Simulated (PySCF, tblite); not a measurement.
# C₇H₁₁BSSi: geometry, infrared bands and NMR shifts

What infrared bands and NMR shifts should C₇H₁₁BSSi (`C=C[SiH2]CBc1cccs1`) show?

Programs: tblite 0.8.0 and PySCF 2.14.0, with density-fitted response routines of our own. Each step states its level of theory. These are calculated values for one molecule in the gas phase, unless marked as measured. Atoms count from 0, in the outputs and in this text.

## Step 1: Starting geometry

21 atoms, charge 0, multiplicity 1; geometry from: force field or distance geometry start.

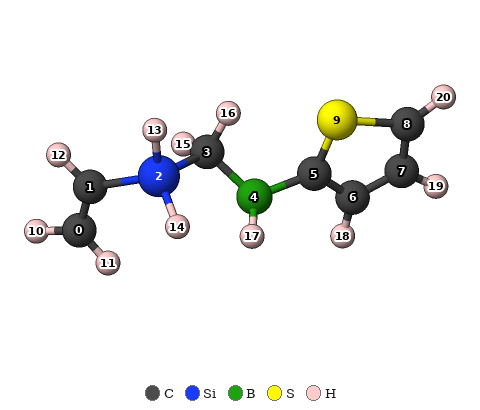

As it starts; carbon dark grey, silicon blue, boron green, sulfur yellow, hydrogen pink, atoms numbered; sticks join atoms by distance.

## Step 2: Geometry optimisation with GFN2-xTB

Job settings and geometry (Å):

```
{"job": {"kind": "relax", "xc": "GFN2-xTB", "basis": "xTB"}, "charge": 0, "multiplicity": 1}
C     -3.988000    -0.013800    -0.738800
C     -3.621600     0.422900     0.450600
Si    -2.057100    -0.146000     1.290000
C     -0.647400     0.740900     0.451700
B      0.279300    -0.318500    -0.275700
C      1.827800    -0.039700    -0.229800
C      2.714100    -0.315500    -1.239800
C      4.003900    -0.001700    -0.989300
C      4.267000     0.543300     0.220900
S      2.537400     0.589600     1.000200
H     -4.948800     0.408200    -1.109200
H     -3.441400    -0.723700    -1.330100
H     -4.239300     1.141500     1.017300
H     -2.056200     0.318300     2.694600
H     -1.931300    -1.578800     1.203300
H     -1.061700     1.477500    -0.223800
H     -0.016100     1.211300     1.261300
H     -0.048600    -1.463400    -0.151000
H      2.367100    -0.769700    -2.176700
H      4.812800    -0.182100    -1.725400
H      5.239100     0.871100     0.599400
```

Command:

```
OMP_NUM_THREADS=1 python probes_run.py task.json out
```

This one command runs all jobs of the session in turn.

The program printed:

```text
step      E/eV     max force
  0    -725.40352    8.185
  1    -726.35892    1.915
  2    -726.55154    1.206
  3    -726.74070    1.418
  4    -726.81568    0.748
  5    -726.90086    0.532
  6    -726.92557    0.482
  7    -726.96014    0.398
  8    -726.99169    0.600
  9    -727.01988    0.372
 10    -727.04547    0.340
 11    -727.06317    0.304
 12    -727.07807    0.318
 13    -727.09161    0.350
 14    -727.10563    0.349
 15    -727.11933    0.290
 16    -727.13135    0.242
 17    -727.14095    0.289
 18    -727.14939    0.271
 19    -727.15728    0.199
 20    -727.16418    0.206
 21    -727.16975    0.187
 22    -727.17452    0.199
 23    -727.17927    0.232
 24    -727.18431    0.274
 25    -727.18896    0.196
 26    -727.19222    0.109
 27    -727.19406    0.097
 28    -727.19623    0.122
 29    -727.19877    0.139
 30    -727.20113    0.102
 31    -727.20300    0.095
 32    -727.20471    0.097
 33    -727.20664    0.121
 34    -727.20893    0.119
 35    -727.21163    0.143
 36    -727.21457    0.144
 37    -727.21731    0.120
 38    -727.21960    0.111
 39    -727.22154    0.130
 40    -727.22339    0.108
 41    -727.22530    0.094
 42    -727.22731    0.109
 43    -727.22949    0.147
 44    -727.23196    0.144
 45    -727.23426    0.118
 46    -727.23628    0.106
 47    -727.23821    0.096
 48    -727.24025    0.116
 49    -727.24268    0.118
 50    -727.24520    0.090
 51    -727.24733    0.092
 52    -727.24898    0.072
 53    -727.25023    0.071
 54    -727.25137    0.074
 55    -727.25244    0.073
 56    -727.25337    0.071
 57    -727.25431    0.072
 58    -727.25550    0.091
 59    -727.25718    0.085
 60    -727.25894    0.083
 61    -727.26038    0.097
 62    -727.26182    0.101
 63    -727.26346    0.092
 64    -727.26541    0.094
 65    -727.26718    0.083
 66    -727.26862    0.081
 67    -727.26998    0.075
 68    -727.27178    0.094
 69    -727.27385    0.100
 70    -727.27561    0.080
 71    -727.27658    0.071
 72    -727.27770    0.075
 73    -727.27900    0.092
 74    -727.28069    0.088
 75    -727.28225    0.083
 76    -727.28366    0.085
 77    -727.28487    0.073
 78    -727.28604    0.082
 79    -727.28726    0.083
 80    -727.28824    0.084
 81    -727.28971    0.123
 82    -727.29155    0.106
 83    -727.29494    0.142
 84    -727.29748    0.131
 85    -727.29957    0.148
 86    -727.30184    0.093
 87    -727.30391    0.102
 88    -727.30509    0.104
 89    -727.30619    0.092
 90    -727.30726    0.084
 91    -727.30839    0.073
 92    -727.30933    0.080
 93    -727.31087    0.103
 94    -727.31215    0.087
 95    -727.31295    0.051
 96    -727.31337    0.058
 97    -727.31376    0.052
 98    -727.31428    0.040
 99    -727.31485    0.042
100    -727.31532    0.041
101    -727.31573    0.043
102    -727.31617    0.038
103    -727.31674    0.047
104    -727.31749    0.070
105    -727.31832    0.063
106    -727.31913    0.065
107    -727.31993    0.066
108    -727.32095    0.067
109    -727.32228    0.095
110    -727.32371    0.081
111    -727.32484    0.062
112    -727.32564    0.045
113    -727.32630    0.068
114    -727.32705    0.069
115    -727.32789    0.071
116    -727.32874    0.067
117    -727.32959    0.068
118    -727.33063    0.096
119    -727.33171    0.115
120    -727.33304    0.104
121    -727.33446    0.069
122    -727.33577    0.084
123    -727.33729    0.095
124    -727.33954    0.121
125    -727.34171    0.137
126    -727.34370    0.109
127    -727.34589    0.127
128    -727.34569    0.210
129    -727.35036    0.145
130    -727.35268    0.121
131    -727.35729    0.123
132    -727.35895    0.123
133    -727.36101    0.111
134    -727.36274    0.096
135    -727.36351    0.078
136    -727.36399    0.070
137    -727.36456    0.060
138    -727.36503    0.039
139    -727.36526    0.036
140    -727.36549    0.039
141    -727.36587    0.042
142    -727.36623    0.061
143    -727.36665    0.048
144    -727.36704    0.050
145    -727.36739    0.033
146    -727.36764    0.029
147    -727.36790    0.036
148    -727.36825    0.039
149    -727.36863    0.034
150    -727.36895    0.036
151    -727.36918    0.038
152    -727.36951    0.052
153    -727.36999    0.053
154    -727.37060    0.057
155    -727.37119    0.051
156    -727.37163    0.047
157    -727.37191    0.038
158    -727.37213    0.040
159    -727.37236    0.042
160    -727.37257    0.030
161    -727.37276    0.022
162    -727.37286    0.024
163    -727.37306    0.029
164    -727.37325    0.026
165    -727.37348    0.025
166    -727.37374    0.042
167    -727.37406    0.048
168    -727.37442    0.037
169    -727.37474    0.036
170    -727.37499    0.038
171    -727.37521    0.033
172    -727.37544    0.037
173    -727.37571    0.034
174    -727.37603    0.043
175    -727.37642    0.048
176    -727.37691    0.055
177    -727.37746    0.085
178    -727.37796    0.080
179    -727.37871    0.058
180    -727.37958    0.087
181    -727.38021    0.057
182    -727.38092    0.083
183    -727.38183    0.062
184    -727.38214    0.102
185    -727.38279    0.057
186    -727.38315    0.047
187    -727.38385    0.063
188    -727.38462    0.086
189    -727.38615    0.114
190    -727.38824    0.125
191    -727.39112    0.135
192    -727.39320    0.095
193    -727.39105    0.394
194    -727.39074    0.289
195    -727.39736    0.127
196    -727.39887    0.131
197    -727.40043    0.166
198    -727.40398    0.184
199    -727.40826    0.100
200    -727.40993    0.193
201    -727.41128    0.171
202    -727.41295    0.084
203    -727.41369    0.092
204    -727.41442    0.064
205    -727.41518    0.042
206    -727.41566    0.057
207    -727.41622    0.047
208    -727.41671    0.052
209    -727.41714    0.043
210    -727.41752    0.057
211    -727.41783    0.044
212    -727.41798    0.052
213    -727.41821    0.032
214    -727.41833    0.021
215    -727.41843    0.021
216    -727.41849    0.020
217    -727.41854    0.013
218    -727.41857    0.009
```

Relaxation path: (not every step is listed)

| step | energy from step 0 (eV) | largest force (eV/Å) |
| --- | --- | --- |
| 0 | 0.0000 | 8.1848 |
| 1 | -0.9554 | 1.9153 |
| 2 | -1.1480 | 1.2057 |
| 3 | -1.3372 | 1.4184 |
| 4 | -1.4122 | 0.7484 |
| 5 | -1.4973 | 0.5323 |
| 6 | -1.5221 | 0.4821 |
| 7 | -1.5566 | 0.3979 |
| 8 | -1.5882 | 0.5999 |
| 28 | -1.7927 | 0.1223 |
| 48 | -1.8367 | 0.1159 |
| 68 | -1.8683 | 0.0938 |
| 88 | -1.9016 | 0.1040 |
| 108 | -1.9174 | 0.0669 |
| 128 | -1.9422 | 0.2095 |
| 148 | -1.9647 | 0.0386 |
| 168 | -1.9709 | 0.0371 |
| 188 | -1.9811 | 0.0861 |
| 208 | -2.0132 | 0.0517 |
| 213 | -2.0147 | 0.0323 |
| 214 | -2.0148 | 0.0214 |
| 215 | -2.0149 | 0.0214 |
| 216 | -2.0150 | 0.0204 |
| 217 | -2.0150 | 0.0128 |
| 218 | -2.0151 | 0.0088 |

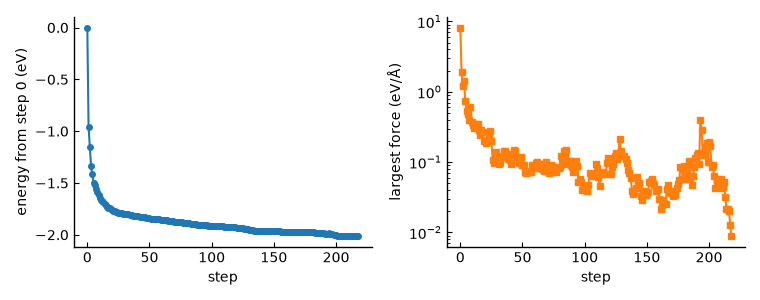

Energy and force, step by step.

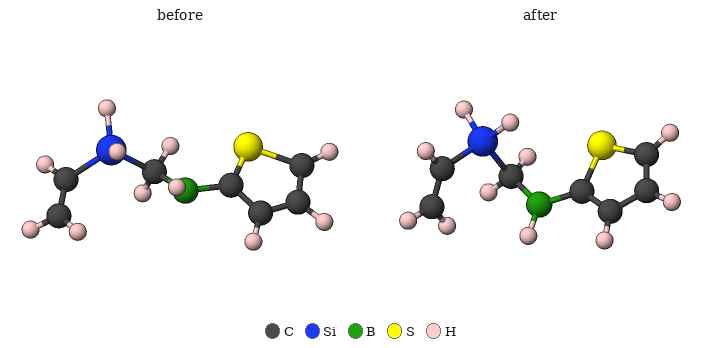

Before and after, at one scale.

Close pairs (by a distance rule), those that changed most:

| bond | before (Å) | after (Å) | change (Å) |
| --- | --- | --- | --- |
| C5–S9 | 1.553 | 1.749 | +0.196 |
| C8–S9 | 1.898 | 1.711 | -0.187 |
| C6–C7 | 1.351 | 1.405 | +0.055 |
| Si2–C3 | 1.865 | 1.917 | +0.052 |
| B4–C5 | 1.574 | 1.533 | -0.041 |
| C3–H16 | 1.129 | 1.090 | -0.039 |
| C0–H10 | 1.113 | 1.080 | -0.033 |
| C7–H19 | 1.108 | 1.076 | -0.033 |

The next job starts from the end point, and lists it.

## Step 3: Harmonic vibrations with GFN2-xTB

Job settings and geometry (Å):

```
{"job": {"kind": "ir", "xc": "GFN2-xTB", "basis": "xTB"}, "charge": 0, "multiplicity": 1}
C     -3.535908    -0.331560    -0.585209
C     -3.090086    -0.524042     0.646664
Si    -1.619269     0.347639     1.439662
C     -0.726877     1.510481     0.204140
B      0.084734     0.671874    -0.820554
C      1.524476     0.247018    -0.510024
C      2.368637    -0.535073    -1.264017
C      3.632140    -0.755995    -0.689553
C      3.762983    -0.137347     0.516526
S      2.349254     0.719208     0.958808
H     -4.394351    -0.852832    -0.983195
H     -3.055651     0.358889    -1.259426
H     -3.618581    -1.232509     1.274909
H     -2.113391     1.168589     2.558842
H     -0.699027    -0.666992     1.975400
H     -1.492755     2.136296    -0.252563
H     -0.093098     2.155904     0.812039
H     -0.386834     0.309707    -1.832688
H      2.074571    -0.938910    -2.217396
H      4.408010    -1.346206    -1.144914
H      4.612102    -0.132491     1.172077
```

The program printed:

```text
mode    cm-1     km/mol
  1      27.0      0.02
  2      37.9      0.44
  3      50.8      0.14
  4      65.4      0.11
  5     103.0      0.18
  6     152.7      0.73
  7     185.2      0.32
  8     245.7      0.67
  9     352.3      6.73
 10     357.2      5.26
 11     390.8      5.94
 12     436.1      0.11
 13     520.8     18.20
 14     533.0     26.52
 15     541.1      5.20
 16     603.4     33.97
 17     637.1     12.44
 18     657.3     29.61
 19     675.0    126.21
 20     722.4     68.24
 21     728.8     11.36
 22     749.1     11.51
 23     757.5     78.53
 24     787.8    285.26
 25     806.2    293.55
 26     824.1      1.13
 27     857.1      0.25
 28     858.4      5.60
 29     923.3     11.50
 30     948.4     26.78
 31    1009.4     12.11
 32    1029.9     17.57
 33    1033.8     12.59
 34    1062.3    110.99
 35    1079.3      3.85
 36    1093.9     32.95
 37    1106.2    112.53
 38    1170.9     36.99
 39    1224.1    222.12
 40    1278.6      3.02
 41    1340.2     35.58
 42    1420.0     12.62
 43    1423.0     71.54
 44    1469.3      1.69
 45    1525.8     60.44
 46    1669.0     13.56
 47    2173.0    432.46
 48    2198.8    214.79
 49    2606.6    139.73
 50    2984.0     58.14
 51    2990.7     26.72
 52    3020.5     45.06
 53    3068.1     54.41
 54    3105.6     40.69
 55    3115.5     14.07
 56    3125.3     39.11
 57    3153.7     12.55
```

Which atoms move in the most intense modes:

| cm⁻¹ | km/mol | atoms |
| --- | --- | --- |
| 675 | 126.2 | H13 41 %, H14 22 % |
| 788 | 285.3 | H14 41 %, H13 39 % |
| 806 | 293.6 | C3 17 %, H16 14 %, Si2 14 %, H15 13 % |
| 1106 | 112.5 | H16 39 %, H19 13 %, C3 12 % |
| 1224 | 222.1 | B4 33 %, H19 19 % |
| 2173 | 432.5 | H13 87 % |
| 2199 | 214.8 | H14 87 % |
| 2607 | 139.7 | H17 92 % |

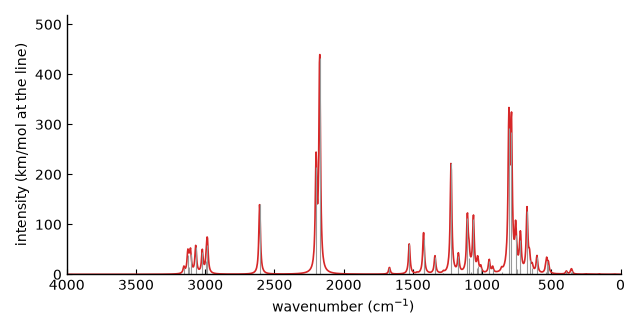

The infrared spectrum from these modes, unscaled. Lines are broadened to a width of 14 cm⁻¹ (Lorentzian).

## Step 4: NMR shieldings: PBE0/pcSseg-1

Settings changed since step 3:

```diff
@@ -1,2 +1,2 @@
-{"job": {"kind": "ir", "xc": "GFN2-xTB", "basis": "xTB"}, "charge": 0, "multiplicity": 1}
+{"job": {"kind": "nmr", "xc": "PBE0", "basis": "pcSseg-1"}, "charge": 0, "multiplicity": 1}
 C     -3.535908    -0.331560    -0.585209
```

Method: GIAO PBE0/pcSseg-1 NMR shielding, non-relativistic, gas phase.

The program printed:

```text
coarse grid: 18760 points
cycle   1  E = -985.0529305261  dE =  1.329e+00  |g| = 5.046e-01  |ddm| = 4.344e+00
cycle   2  E = -985.0173669391  dE =  3.556e-02  |g| = 6.137e-01  |ddm| = 1.092e+00
cycle   3  E = -985.1187878999  dE = -1.014e-01  |g| = 1.235e-01  |ddm| = 7.314e-01
cycle   4  E = -985.1226617140  dE = -3.874e-03  |g| = 4.574e-02  |ddm| = 1.697e-01
cycle   5  E = -985.1231903490  dE = -5.286e-04  |g| = 1.266e-02  |ddm| = 5.234e-02
cycle   6  E = -985.1232295840  dE = -3.924e-05  |g| = 5.502e-03  |ddm| = 2.094e-02
cycle   7  E = -985.1232377006  dE = -8.117e-06  |g| = 1.340e-03  |ddm| = 6.817e-03
final grid: 172432 points
cycle   8  E = -985.1832136813  dE = -3.412e-05  |g| = 1.009e-02  |ddm| = 3.445e-02
cycle   9  E = -985.1831921424  dE =  2.154e-05  |g| = 1.340e-02  |ddm| = 2.253e-02
cycle  10  E = -985.1832395617  dE = -4.742e-05  |g| = 1.586e-03  |ddm| = 1.491e-02
cycle  11  E = -985.1832402852  dE = -7.235e-07  |g| = 4.244e-04  |ddm| = 2.340e-03
cycle  12  E = -985.1832403293  dE = -4.415e-08  |g| = 1.045e-04  |ddm| = 4.295e-04
cycle  13  E = -985.1832403316  dE = -2.308e-09  |g| = 4.249e-05  |ddm| = 1.249e-04
cycle  14  E = -985.1832403320  dE = -4.400e-10  |g| = 1.390e-05  |ddm| = 4.932e-05
converged SCF energy = -985.1832403320

GIAO shielding tensors (ppm)
atom      isotropic    diamagn.    paramagn.     s11        s22        s33       span
  0 C       43.951     254.722    -210.771    -82.798     47.003    167.649    250.448
  1 C       45.759     261.990    -216.231    -69.264     30.303    176.239    245.503
  2 Si     393.938     881.638    -487.700    339.599    397.160    445.055    105.456
  3 C      172.164     260.000     -87.836    145.147    180.757    190.588     45.442
  4 B       38.381     192.575    -154.194    -28.569     21.530    122.181    150.750
  5 C       27.770     260.098    -232.329    -45.897     -2.906    132.112    178.009
  6 C       36.675     250.433    -213.758    -45.154     13.185    141.993    187.146
  7 C       53.835     256.162    -202.327    -27.630     40.256    148.880    176.510
  8 C       40.100     266.003    -225.903    -57.925     32.403    145.821    203.746
  9 S      246.972    1058.963    -811.991     97.791    233.529    409.597    311.806
 10 H       25.136      27.341      -2.205     22.330     24.628     28.450      6.120
 11 H       25.163      33.792      -8.629     21.581     24.361     29.546      7.965
 12 H       25.312      28.693      -3.380     23.881     24.667     27.389      3.508
 13 H       26.859      29.132      -2.273     23.162     25.306     32.110      8.948
 14 H       27.268      30.933      -3.665     22.980     28.365     30.460      7.481
 15 H       29.870      32.101      -2.231     26.246     27.691     35.672      9.426
 16 H       29.994      33.247      -3.253     24.915     30.122     34.945     10.029
 17 H       24.506      33.558      -9.052     20.876     24.251     28.391      7.515
 18 H       23.860      32.605      -8.745     20.993     23.544     27.042      6.048
 19 H       24.311      29.843      -5.532     21.236     24.548     27.149      5.913
 20 H       23.899      30.980      -7.081     21.224     23.319     27.154      5.930
```

It took 87 s on 1 thread of Arm Neoverse N1, shared host; peak memory 1.1 GiB.

The references, computed at this level on geometries of the same kind, shield at (ppm): 1H TMS 31.72, 13C TMS 186.9, 29Si TMS 349.2, 11B BF3·OEt2 100.1, 33S CS2 504. Their shielding less the atom's gives the shift. The references are single molecules in the gas phase. Atoms listed in one row are averaged.

| atoms | environment | σ (ppm) | δ (ppm) | δ scaled to CDCl3 |
| --- | --- | --- | --- | --- |
| C5 | substituted aromatic carbon next to the ring sulfur | 27.8 | 159.2 | 149.0 |
| C6 | aromatic CH | 36.7 | 150.3 | 144.7 |
| C8 | aromatic CH next to the ring sulfur | 40.1 | 146.8 | 137.0 |
| C0 | terminal =CH2 carbon | 44.0 | 143.0 | 137.6 |
| C1 | alkene CH | 45.8 | 141.2 | 135.9 |
| C7 | aromatic CH | 53.8 | 133.1 | 128.0 |
| C3 | sp3 CH2 bonded to B and Si | 172.2 | 14.8 | 12.5 |
| H18 | hydrogen on an aromatic CH | 23.86 | 7.86 | 7.51 |
| H20 | hydrogen on an aromatic CH next to the ring sulfur | 23.90 | 7.82 | 7.48 |
| H19 | hydrogen on an aromatic CH | 24.31 | 7.41 | 7.09 |
| H17 | hydrogen on a boron bonded to 2 C | 24.51 | 7.21 | – |
| H10 | hydrogen on a terminal =CH2 carbon | 25.14 | 6.58 | 6.31 |
| H11 | hydrogen on a terminal =CH2 carbon | 25.16 | 6.55 | 6.28 |
| H12 | hydrogen on an alkene CH | 25.31 | 6.40 | 6.14 |
| H13, H14 | hydrogen on a silicon bonded to 2 C | 27.06 | 4.65 | – |
| H15, H16 | hydrogen on an sp3 CH2 bonded to B and Si | 29.93 | 1.79 | 1.79 |
| Si2 | silicon bonded to 2 C, 2 H | 393.9 | -44.8 | – |
| B4 | boron bonded to 2 C, H | 38.4 | 61.7 | – |
| S9 | aromatic ring sulfur | 247 | 257 | – |

The scaled column applies a straight-line fit of computed shieldings to shifts measured in CDCl3, with any fitted terms for Cl, Br or S neighbours (root-mean-square error 0.16 ppm for H, 1.9 ppm for C).

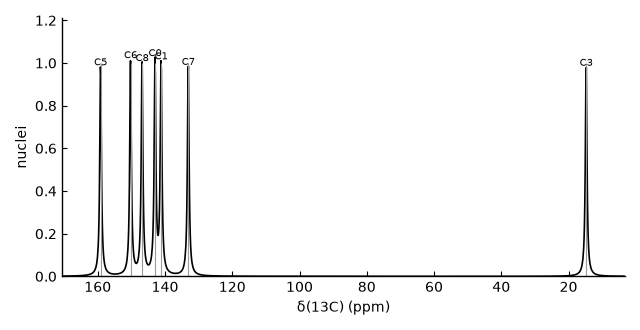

13C lines at the computed shifts, without couplings. Lines are broadened to a width of 0.58 ppm (Lorentzian).

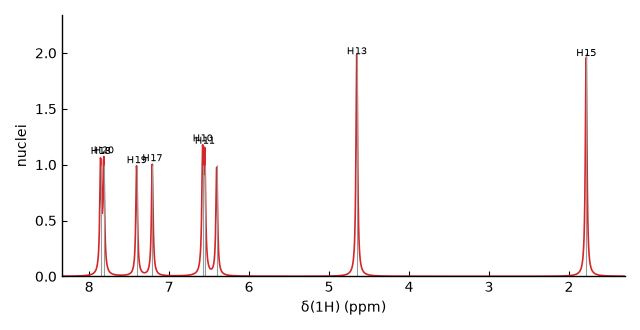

1H lines at the computed shifts, without couplings. Lines are broadened to a width of 0.02 ppm (Lorentzian).

Charges from the same density, by scheme (e):

| atoms | Mulliken | IAO | Hirshfeld | ESP fit |
| --- | --- | --- | --- | --- |
| C0 | -0.16 | -0.28 | -0.08 | -0.33 |
| C1 | -0.49 | -0.42 | -0.14 | -0.27 |
| Si2 | 0.69 | 0.77 | 0.34 | 0.45 |
| C3 | -0.78 | -0.67 | -0.23 | -0.41 |
| B4 | 0.48 | 0.10 | 0.11 | 0.20 |
| C5 | -0.50 | -0.27 | -0.10 | -0.14 |
| C6 | -0.06 | -0.13 | -0.05 | -0.04 |
| C7 | -0.04 | -0.19 | -0.07 | -0.25 |
| C8 | -0.26 | -0.29 | -0.07 | -0.18 |
| S9 | 0.24 | 0.34 | 0.12 | 0.03 |

ESP fit charges:

C0 -0.33; C1 -0.27; Si2 0.45; C3 -0.41; B4 0.20; C5 -0.14; C6 -0.04; C7 -0.25; C8 -0.18; S9 0.03; H10 0.16; H11 0.17; H12 0.15; H13 -0.12; H14 -0.10; H15 0.13; H16 0.12; H17 -0.09; H18 0.13; H19 0.18; H20 0.20

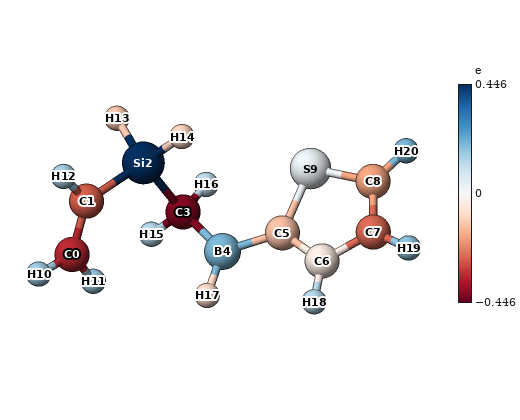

ESP fit charges, as colours on the atoms.

Mayer bond orders: C0–C1 2.00, C1–Si2 0.88, Si2–C3 0.88, C3–B4 1.02, B4–C5 0.95, C5–C6 1.53, C6–C7 1.31, C7–C8 1.53, C8–S9 1.23, S9–C5 1.14.

Ring of atoms C5, C6, C7, C8, S9: NICS(0) -11.2, NICS(1) -11.3, NICS(1)zz -26.6 ppm (means of both faces).

## Step 5: Outcome

| quantity | value |
| --- | --- |
| strongest single infrared mode (GFN2-xTB) | 2173 cm⁻¹, 432 km/mol |
| zero-point energy (GFN2-xTB) | 95.8 kcal/mol |
| 13C shifts against TMS (PBE0/pcSseg-1) | 159.2, 150.3, 146.8, 143.0, 141.2, 133.1, 14.8 ppm |
| 1H shifts against TMS (PBE0/pcSseg-1, means over atoms taken as alike) | 7.86, 7.82, 7.41, 7.21, 6.58, 6.55, 6.40, 4.65, 1.79 ppm |
| 29Si shifts against TMS (PBE0/pcSseg-1) | -44.8 ppm |
| 11B shifts against BF3·OEt2 (PBE0/pcSseg-1) | 61.7 ppm |
| 33S shifts against CS2 (PBE0/pcSseg-1) | 257 ppm |

In words: The optimisation took 218 steps and gained 2.015 eV; among the close pairs (by a distance rule), C5–S9 changed most, from 1.553 to 1.749 Å. No mode is imaginary among the 57: a minimum at this level. The strongest single mode, at 2173 cm⁻¹, moves mainly H13. Unscaled tight-binding wavenumbers are off by several per cent, some by more. Its intensities can rank the bands wrongly. At PBE0/pcSseg-1: Shielding is most anisotropic at S9 (span 312 ppm, paramagnetic term -812 ppm). NICS(1)zz of -27 ppm above the planar ring from C5 marks a diatropic (aromatic) ring current.
